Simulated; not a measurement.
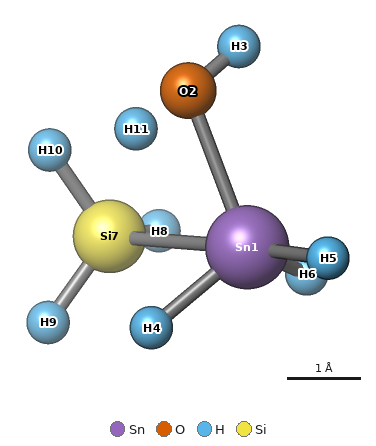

Fig. 1: The input geometry (ball-and-stick view, seen at a tilt; atoms are numbered from 1 in the order of the input). Sticks mark near contacts. Bond lengths as drawn: H–O 1.01 Å, H–Si 1.46 Å, H–Sn 1.74 Å, O–Sn 2.31 Å and Si–Sn 2.80 Å.

**SnSiH₈O: geometry relaxation (part 1 of 2)**

- system: SnSiH₈O
- method: RKS PBE/def2-SVP

The input holds or restrains some coordinates. It belongs to a series of runs on one base structure; here: pulled along the bonds that form and break, towards end A. Figures and captions count atoms from 1; the log counts them from 0 in places.

## Input file
```yaml
crystal:
  periodic: [false, false, false]
  atoms:
    - { symbol: Sn, position_ang: [0.0, 0.0, 0.0] }
    - { symbol: O, position_ang: [0.0, 0.0, 2.31] }
    - { symbol: H, position_ang: [-0.9095, -0.2814, 2.6471] }
    - { symbol: H, position_ang: [1.6408, 0.0, -0.5794] }
    - { symbol: H, position_ang: [-0.8195, 1.4198, -0.5794] }
    - { symbol: H, position_ang: [-0.8195, -1.4198, -0.5794] }
    - { symbol: Si, position_ang: [1.4614, -2.2192, 0.8829] }
    - { symbol: H, position_ang: [0.6427, -3.4219, 0.7607] }
    - { symbol: H, position_ang: [2.6646, -2.3656, 0.069] }
    - { symbol: H, position_ang: [1.84, -2.0289, 2.2801] }
    - { symbol: H, position_ang: [0.7294, -1.1076, 2.1073] }
basis:
  gaussian: { orbitals: def2-SVP }
hamiltonian:
  xc: pbe
relax:
  f_tol: 0.15
  max_steps: 25
  restrain:
    - { distance: [0, 6], at: 3.7, k: 30.0 }
    - { distance: [10, 1], at: 2.21, k: 30.0 }
    - { distance: [0, 1], at: 1.96, k: 30.0 }
    - { distance: [10, 6], at: 1.46, k: 30.0 }
```

Run as:
```bash
dft run input.yaml --threads 2 --pin off --max-ram 3072MiB --backend cpu --events-out ev --progress --plain --runs-dir out
```

## Log
```
The last accepted step is kept in [file] (removed where the run ends without a failure and the disk answers)
Engine: dft, aarch64-unknown-linux-gnu
Functional definition: PBE
  parameter kappa = 0.804
  parameter beta = 0.06672455060314922
  exchange = pbe_x(kappa = kappa, mu = beta*pi^2/3)
  correlation = pbe_c(beta = beta)
1094 factors; their error is unknown
mean field evaluation 1: about -15865.8774 eV, gradient 5.1e1 eV
mean field evaluation 2: about -15813.8841 eV, gradient 1.5e2 eV
mean field evaluation 4: about -15870.6033 eV, gradient 1.4e1 eV
mean field evaluation 8: about -15871.2829 eV, gradient 1.4e-1 eV
mean field evaluation 16: about -15871.2387 eV, gradient 3.4e-4 eV
mean field -15871.23865749 eV, -583.2572627507 hartree, gradient 1.9e-5 eV, S^2 0.000000; 0 other end points of the search recorded, 0 dependent functions left out
the calculation of the forces begins
reference -15871.23870064 eV, -583.2572643366 hartree; 26, 26 occupied and 72, 72 virtual orbitals, 1094 factors
relax step   1: F+E_penalty+E_count = -15871.23865749 eV  Δ(F+E_penalty+E_count) = +0.000e0 eV  max|allowed force component| = 1.850e0 eV/Å  E_restraint = 27.12071658 eV  max|allowed force component, restraints' pulls added| = 2.608e1 eV/Å  Δτ_max = 0.0000 Å  (28 SCF iters, accepted)
  distance Sn 0 - Si 6 = 2.8000 Å
  distance H 10 - O 1 = 1.3416 Å
  distance Sn 0 - O 1 = 2.3100 Å
  distance H 10 - Si 6 = 1.8085 Å
these checks for a lower state are left out or cut short: starts, cluster_reference, orbital_swaps, neighbouring_geometries, increment
1094 factors; their error is unknown
mean field -15870.77120767 eV, -583.2400842868 hartree, gradient 1.1e-5 eV, S^2 0.000000; 0 other end points of the search recorded, 0 dependent functions left out
[... from here on the field's lines of each further geometry are left out, up to the last ...]
relax step   2: F+E_penalty+E_count = -15870.77120767 eV  Δ(F+E_penalty+E_count) = +4.674e-1 eV  max|allowed force component| = 3.564e0 eV/Å  E_restraint = 10.97551090 eV  max|allowed force component, restraints' pulls added| = 1.702e1 eV/Å  Δτ_max = 0.1949 Å  (33 SCF iters, accepted)
relax step   3: F+E_penalty+E_count = -15870.93489173 eV  Δ(F+E_penalty+E_count) = -1.637e-1 eV  max|allowed force component| = 3.951e0 eV/Å  E_restraint = 2.48061089 eV  max|allowed force component, restraints' pulls added| = 6.108e0 eV/Å  Δτ_max = 0.1999 Å  (34 SCF iters, accepted)
relax step   4: F+E_penalty+E_count = -15872.02457134 eV  Δ(F+E_penalty+E_count) = -1.090e0 eV  max|allowed force component| = 2.429e0 eV/Å  E_restraint = 0.28054348 eV  max|allowed force component, restraints' pulls added| = 2.315e0 eV/Å  Δτ_max = 0.1948 Å  (32 SCF iters, accepted)
relax step   5: F+E_penalty+E_count = -15872.87557058 eV  Δ(F+E_penalty+E_count) = -8.510e-1 eV  max|allowed force component| = 1.330e0 eV/Å  E_restraint = 0.10198694 eV  max|allowed force component, restraints' pulls added| = 1.515e0 eV/Å  Δτ_max = 0.1949 Å  (27 SCF iters, accepted)
relax step   6: F+E_penalty+E_count = -15873.43788114 eV  Δ(F+E_penalty+E_count) = -5.623e-1 eV  max|allowed force component| = 1.045e0 eV/Å  E_restraint = 0.06296653 eV  max|allowed force component, restraints' pulls added| = 1.172e0 eV/Å  Δτ_max = 0.2000 Å  (28 SCF iters, accepted)
relax step   7: F+E_penalty+E_count = -15873.77127478 eV  Δ(F+E_penalty+E_count) = -3.334e-1 eV  max|allowed force component| = 8.290e-1 eV/Å  E_restraint = 0.02369470 eV  max|allowed force component, restraints' pulls added| = 5.884e-1 eV/Å  Δτ_max = 0.1947 Å  (26 SCF iters, accepted)
relax step   8: F+E_penalty+E_count = -15873.90720424 eV  Δ(F+E_penalty+E_count) = -1.359e-1 eV  max|allowed force component| = 9.058e-1 eV/Å  E_restraint = 0.01593890 eV  max|allowed force component, restraints' pulls added| = 2.733e-1 eV/Å  Δτ_max = 0.2000 Å  (26 SCF iters, accepted)
relax step   9: F+E_penalty+E_count = -15873.95314510 eV  Δ(F+E_penalty+E_count) = -4.594e-2 eV  max|allowed force component| = 7.941e-1 eV/Å  E_restraint = 0.01783629 eV  max|allowed force component, restraints' pulls added| = 1.015e-1 eV/Å  Δτ_max = 0.2000 Å  (26 SCF iters, accepted)
relax step  10: F+E_penalty+E_count = -15873.96614275 eV  Δ(F+E_penalty+E_count) = -1.300e-2 eV  max|allowed force component| = 9.804e-1 eV/Å  E_restraint = 0.02242871 eV  max|allowed force component, restraints' pulls added| = 5.628e-1 eV/Å  Δτ_max = 0.1543 Å  (27 SCF iters, accepted)
relax step  11: F+E_penalty+E_count = -15873.97231732 eV  Δ(F+E_penalty+E_count) = -6.175e-3 eV  max|allowed force component| = 8.763e-1 eV/Å  E_restraint = 0.01827094 eV  max|allowed force component, restraints' pulls added| = 2.096e-1 eV/Å  Δτ_max = 0.0816 Å  (26 SCF iters, accepted)
relax step  12: F+E_penalty+E_count = -15873.98843514 eV  Δ(F+E_penalty+E_count) = -1.612e-2 eV  max|allowed force component| = 8.539e-1 eV/Å  E_restraint = 0.01603059 eV  max|allowed force component, restraints' pulls added| = 4.425e-2 eV/Å  Δτ_max = 0.2000 Å  (26 SCF iters, accepted)
relax step  13: F+E_penalty+E_count = -15873.97463970 eV  Δ(F+E_penalty+E_count) = +1.380e-2 eV  max|allowed force component| = 1.381e0 eV/Å  E_restraint = 0.01687217 eV  max|allowed force component, restraints' pulls added| = 1.235e0 eV/Å  Δτ_max = 0.1901 Å  (26 SCF iters, rejected (line search))
relax step  14: F+E_penalty+E_count = -15873.99560051 eV  Δ(F+E_penalty+E_count) = -7.165e-3 eV  max|allowed force component| = 8.650e-1 eV/Å  E_restraint = 0.01716668 eV  max|allowed force component, restraints' pulls added| = 1.016e-1 eV/Å  Δτ_max = 0.0914 Å  (26 SCF iters, accepted)
relax step  15: F+E_penalty+E_count = -15873.99727316 eV  Δ(F+E_penalty+E_count) = -1.673e-3 eV  max|allowed force component| = 9.146e-1 eV/Å  E_restraint = 0.01716321 eV  max|allowed force component, restraints' pulls added| = 3.994e-1 eV/Å  Δτ_max = 0.0989 Å  (26 SCF iters, accepted)
relax step  16: F+E_penalty+E_count = -15874.00060717 eV  Δ(F+E_penalty+E_count) = -3.334e-3 eV  max|allowed force component| = 7.911e-1 eV/Å  E_restraint = 0.01574511 eV  max|allowed force component, restraints' pulls added| = 1.656e-1 eV/Å  Δτ_max = 0.1500 Å  (27 SCF iters, accepted)
the calculation of the forces begins
reference -15874.00181135 eV, -583.3588067822 hartree; 26, 26 occupied and 72, 72 virtual orbitals, 1094 factors
relax step  17: F+E_penalty+E_count = -15874.00176547 eV  Δ(F+E_penalty+E_count) = -1.158e-3 eV  max|allowed force component| = 8.190e-1 eV/Å  E_restraint = 0.01588564 eV  max|allowed force component, restraints' pulls added| = 1.169e-2 eV/Å  Δτ_max = 0.0341 Å  (27 SCF iters, accepted)
```

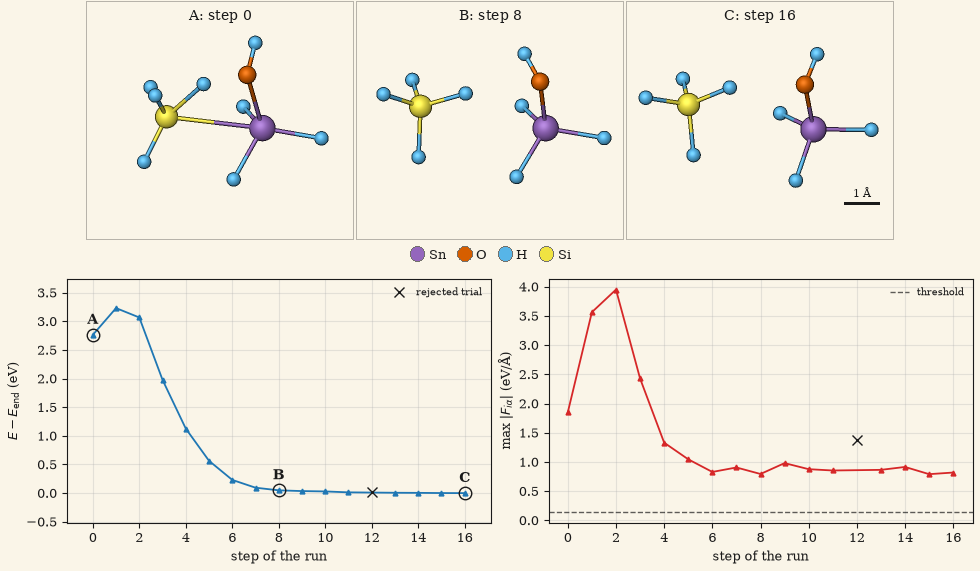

Fig. 2: Frames of the restrained relaxation (ball-and-stick view, seen at a tilt) above the curves, on which the letters mark them (the first geometry is step 0 here and step 1 in the log).

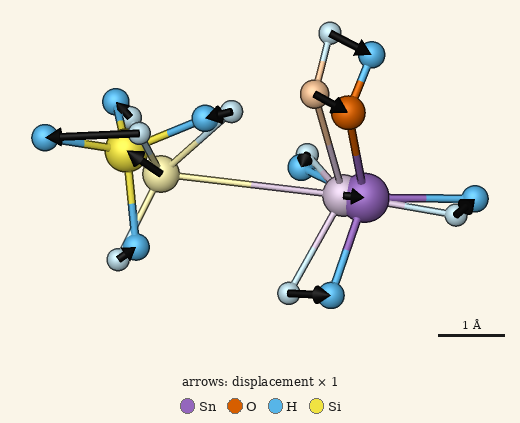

Fig. 3: Start (faint) and end (solid) with the displacements as black arrows, at true length (ball-and-stick view, seen at a tilt). The two geometries are laid on each other by the best rigid fit. The atom that moves furthest after the best rigid fit is H10 (1.45 Å). By element the largest moves are H 1.45 Å, Si 0.67 Å, O 0.60 Å, Sn 0.33 Å. Among the contacts that change: Sn1–Si7 2.800 → 3.706 Å, Si7–H11 1.808 → 1.478 Å, Sn1–O2 2.310 → 1.985 Å, Si7–H9 1.460 → 1.506 Å. Bonds break: Sn1–Si7 (2.80 → 3.71 Å). Among the angles that change: H10–Si7–H11 51.5° → 110.8°, H9–Si7–H11 140.6° → 110.0°, O2–Sn1–H4 109.4° → 102.8°. Over 16 geometry steps the energy falls by 2.763 eV. The largest force component goes from 1.9 to 0.82 eV/Å. The line search rejected the trial step at point 12 (counted from 0) and went back. (Atoms are counted from 1 in the order of the input.)

```
  distance Sn 0 - Si 6 = 3.7064 Å
  distance H 10 - O 1 = 2.2171 Å
  distance Sn 0 - O 1 = 1.9852 Å
  distance H 10 - Si 6 = 1.4782 Å
1094 factors; their error is unknown
mean field -15874.00176547 eV, -583.3588050960 hartree, gradient 6.0e-6 eV, S^2 0.000000; 1 other end points of the search recorded, 0 dependent functions left out
the calculation of the forces begins
reference -15874.00181135 eV, -583.3588067822 hartree; 26, 26 occupied and 72, 72 virtual orbitals, 1094 factors
Total energy: -15874.00181135 eV, -583.3588067822 hartree
Atom 0 at    -0.145080     0.277683    -0.062959 Å, force    -0.079899     0.088745    -0.818992 eV/Å
Atom 1 at    -0.180988     0.438932     1.915382 Å, force    -0.116925     0.243791     0.734650 eV/Å
Atom 2 at    -1.082583     0.316246     2.268425 Å, force    -0.001613     0.001489     0.003425 eV/Å
Atom 3 at     1.470009     0.718141    -0.452157 Å, force    -0.000474     0.002645    -0.000950 eV/Å
Atom 4 at    -1.309459     1.381698    -0.721709 Å, force    -0.001988    -0.000097    -0.001887 eV/Å
Atom 5 at    -0.529190    -1.344937    -0.539846 Å, force     0.003050     0.001164     0.000288 eV/Å
Atom 6 at     1.633688    -2.629712     1.393113 Å, force     0.350075    -0.584766    -0.152316 eV/Å
Atom 7 at     0.629420    -3.675186     0.989135 Å, force    -0.000054    -0.003222    -0.000683 eV/Å
Atom 8 at     2.392996    -2.198731     0.166564 Å, force    -0.001513     0.001398     0.000468 eV/Å
Atom 9 at     2.605865    -3.239900     2.366384 Å, force    -0.000122    -0.001744     0.003523 eV/Å
Atom 10 at     0.945722    -1.468834     1.996570 Å, force    -0.150538     0.250597     0.232475 eV/Å
Dipole moment:    -0.309671     0.042577    -0.163096 e Å
```

## Trajectory as extended XYZ (Å, eV, eV/Å), 17 frames, from step=1 to step=17
```
11
Properties=species:S:1:pos:R:3:forces:R:3 step=1 energy=-15871.23866
Sn    0.0000    0.0000    0.0000    0.5943  -0.9799  -0.2489
O     0.0000    0.0000    2.3100   -0.4564  -0.9987  -0.1332
H    -0.9095   -0.2814    2.6471    1.0005   0.2714  -0.3144
H     1.6408    0.0000   -0.5794   -0.1656   0.7856  -0.5329
H    -0.8195    1.4198   -0.5794   -0.1068   0.1859   0.6813
H    -0.8195   -1.4198   -0.5794   -0.4326   0.3745  -0.4483
Si    1.4614   -2.2192    0.8829   -0.5751  -0.0144   0.1189
H     0.6427   -3.4219    0.7607   -0.3552  -0.8463   0.1680
H     2.6646   -2.3656    0.0690    0.7090   0.1382  -0.3506
H     1.8400   -2.0289    2.2801    0.9827  -0.7666   1.4903
H     0.7294   -1.1076    2.1073   -1.1947   1.8502  -0.4301
11
Properties=species:S:1:pos:R:3:forces:R:3 step=2 energy=-15870.77121
Sn   -0.1004    0.1508    0.0203    1.8886  -3.5639   0.9199
O    -0.0791    0.1109    2.2291   -0.8362  -0.0004  -0.4215
H    -0.9086   -0.2770    2.6464    0.7002   0.5376  -0.7511
H     1.6289    0.0127   -0.5837   -1.0950   0.6253   0.3156
H    -0.8290    1.4360   -0.5745   -1.1427   2.0223  -0.3681
H    -0.8232   -1.4068   -0.5831    0.0254   1.0328   0.1662
Si    1.5391   -2.3451    0.9857   -0.7029   0.3540  -0.5084
H     0.6339   -3.4451    0.7652   -0.5237  -1.0359   0.1769
H     2.6783   -2.3666    0.0654    0.4622   0.3686  -0.2555
H     1.8614   -2.0409    2.3232    1.8106  -1.2095   2.6262
H     0.8292   -1.2534    2.0250   -0.5865   0.8692  -1.9003
11
Properties=species:S:1:pos:R:3:forces:R:3 step=3 energy=-15870.93489
Sn   -0.1654    0.2295    0.0633    2.0728  -3.9505   0.5681
O    -0.1813    0.2539    2.1479   -0.8376   0.0191   0.1787
H    -0.9031   -0.2645    2.6252    0.7955   0.6649  -1.0995
H     1.5976    0.0220   -0.5651   -1.3083   0.5823   0.6311
H    -0.8565    1.4846   -0.5892   -1.2715   2.2845  -0.7668
H    -0.8178   -1.3811   -0.5714    0.0645   1.1435   0.3788
Si    1.6133   -2.4654    1.0624   -0.1930  -0.0609  -0.8440
H     0.6218   -3.4672    0.7683   -0.5407  -0.9901   0.1476
H     2.6856   -2.3559    0.0589    0.1877   0.4555  -0.1608
H     1.9073   -2.0759    2.3780    2.1296  -1.4117   2.8372
H     0.9290   -1.4047    1.9406   -1.0990   1.2634  -1.8704
```

The PBE/def2-SVP relaxation behind this (11 atoms in its input) took 25 s of wall time on 2 threads of Arm Neoverse V2, with a peak memory of 0.14 GiB. The host was shared, and the program was a development build.
